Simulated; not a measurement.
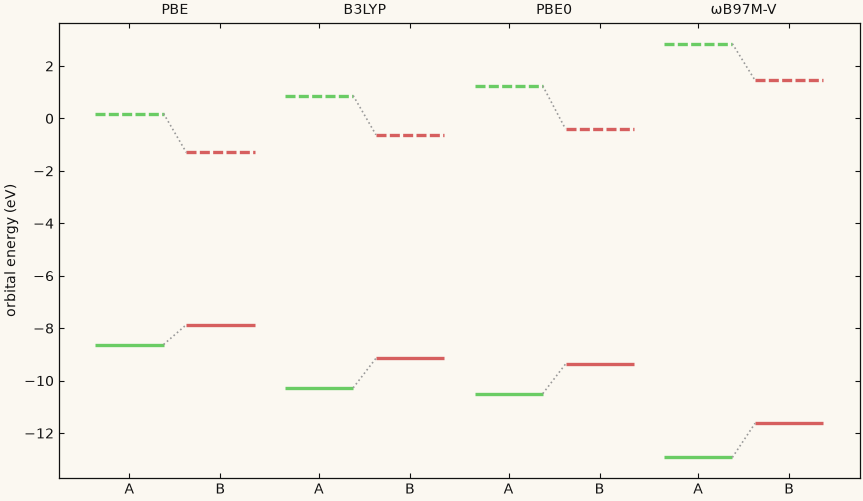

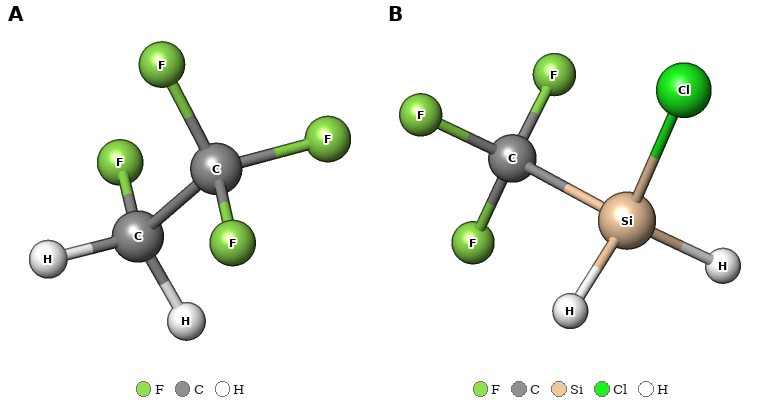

One change: A, C₂H₂F₄ (SMILES FCC(F)(F)F), becomes B, CH₂ClF₃Si (SMILES FC(F)(F)[SiH2]Cl). CH₂F (bound through C) on C is replaced by SiH₂Cl (bound through Si). HOMO (solid) and LUMO (dashed) computed in def2-TZVPP at PBE0-D4/def2-TZVP geometries, both minima by their frequencies, gas phase. Empty levels above zero depend strongly on the basis.

What does the change do to HOMO and LUMO?

Answer. PBE: the HOMO rises by 0.76 eV, the LUMO falls by 1.48 eV, and the separation goes from 8.81 to 6.57 eV. B3LYP: the HOMO rises by 1.13 eV, the LUMO falls by 1.50 eV, and the separation goes from 11.15 to 8.53 eV. PBE0: the HOMO rises by 1.13 eV, the LUMO falls by 1.65 eV, and the separation goes from 11.74 to 8.96 eV. ωB97M-V: the HOMO rises by 1.30 eV, the LUMO falls by 1.40 eV, and the separation goes from 15.78 to 13.07 eV.

Do the functionals agree on the effect?

Answer. They agree on the direction for both levels; the HOMO shift lies between 0.76 and 1.30 eV and the LUMO shift between −1.65 and −1.40 eV, while the separations themselves differ by up to 7.0 eV between functionals.
